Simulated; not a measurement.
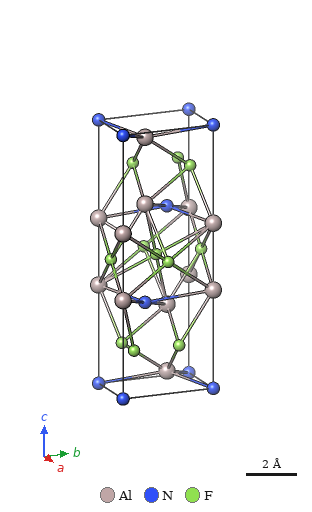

Starting structure of solid Al$_{2}$NF$_{3}$ (a generated structure, set up in R-3m) (coarse preliminary run). A ball-and-stick model of the conventional cell (3 times the calculation's cell), seen slightly off an axis. Lengths and directions refer to the drawn axes.

Computed with DFT PBE, scalar-relativistic, plane waves, PAW.

The input:
```yaml
crystal:
  lattice:
    - [2.45059429, 1.41485127, 3.59509273]
    - [-2.45059429, 1.41485127, 3.59509273]
    - [0.0, -2.82970254, 3.59509273]
  atoms:
    - { symbol: Al, position: [0.62677699, 0.62677699, 0.62677699] }
    - { symbol: Al, position: [0.37322301, 0.37322301, 0.37322301] }
    - { symbol: "N", position: [0.0, 0.0, 0.0], spin: 1.0 }
    - { symbol: F, position: [0.0, 0.5, 0.0], spin: 1.0 }
    - { symbol: F, position: [0.5, 0.0, 0.0], spin: 1.0 }
    - { symbol: F, position: [0.0, 0.0, 0.5], spin: 1.0 }
basis:
  ecutwfc: 420
kpoints:
  mp_grid: { grid: [6, 6, 6] }
hamiltonian:
  xc: pbe
scf:
  occupations: { method: gaussian, width: 0.1 }
  lower_state_search: "off"
output:
  forces: true
  stress: true
  eigenvalues: true
  populations: true
magnetization:
  spin_polarized: true
relax:
  adjacent_minimum: "off"
  f_tol: 0.04
  max_steps: 70
  cell: { stress_tol: 0.4 }
```

Launched with:
```bash
dft run input.yaml --threads 1 --pin off --max-ram 2560MiB --backend cpu --events-out ev --progress --plain --runs-dir out
```

Q: Predict the outcome.

A: The largest moves relative to the cell, 1.63 Å, are those of Al1 and Al2. Al2 goes along −c. F and N stay in place. The volume changes by +12.4 %, with a = b 4.901 → 4.613 Å (−5.9 %), c 10.785 → 13.683 Å (+26.9 %). Among the contacts that change: Al1–F4 2.806 → 4.077 Å, Al1–F4 (another image) 2.639 → 1.793 Å, Al1–N3 2.862 → 2.874 Å. The space group stays R-3m (No. 166). After 17 accepted moves (21 points after the start) the energy has fallen by 7.497 eV per cell of the calculation. The largest force component goes from 0.68 to 0.0059 eV/Å. The pressure goes from −4.80 to 0.14 GPa. The line search rejected the trial step at point 13 of the run, counted from 0. At 3 points the geometry stayed and the basis and grid were re-selected for the new cell (energy shift of 0.265 eV per cell of the calculation at most each time). The run took 6.6 min on 1 thread of Intel(R) Xeon(R) Processor @ 2.50GHz (Skylake/Cascade Lake), with other jobs on the host, peak memory 0.45 GiB.

Final geometry:

```
Al N F
1.0
     2.30671    1.33178    4.56114
    -2.30671    1.33178    4.56114
     0.00000   -2.66356    4.56114
Al N F
2 1 3
Direct
  0.74563 0.74563 0.74563
  0.25437 0.25437 0.25437
  0.00000 0.00000 0.00000
  0.00000 0.50000 0.00000
  0.50000 0.00000 0.00000
  0.00000 0.00000 0.50000
```

The end point in the same view:

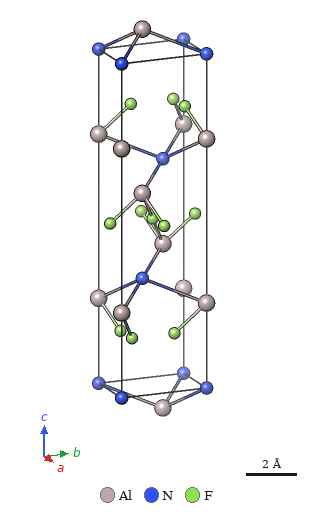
